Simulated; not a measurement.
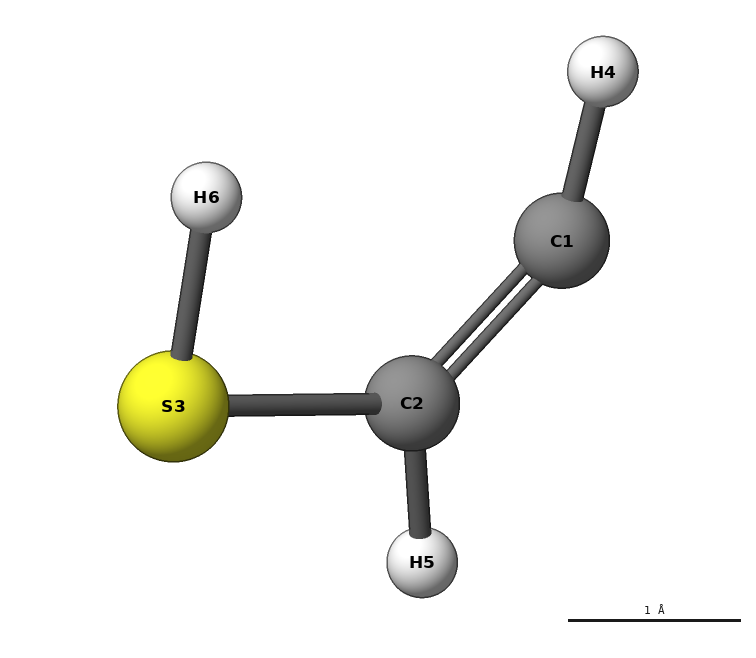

Orthographic view with a scale bar. The species is neutral and a spin doublet. The computed structure is the end point of a PBE0-D4/def2-TZVP optimisation. No frequency run is at hand to confirm it as a minimum.

Reconstruct the coordinates (Å) as seen: x to the right, y up, z towards the viewer, origin at the mean of the atomic positions.

```xyz
6
C2H3S
C    0.97   0.43  -0.53
C    0.09  -0.52  -0.36
S   -1.30  -0.54   0.73
H    1.20   1.41  -0.17
H    0.15  -1.45  -0.93
H   -1.11   0.68   1.26
```

Cost: the PBE0-D4/def2-TZVP relaxation behind this (6 atoms in its input) needed 21 s of wall time on 2 threads of Arm Neoverse V2. The host was shared, and the program was a development build.
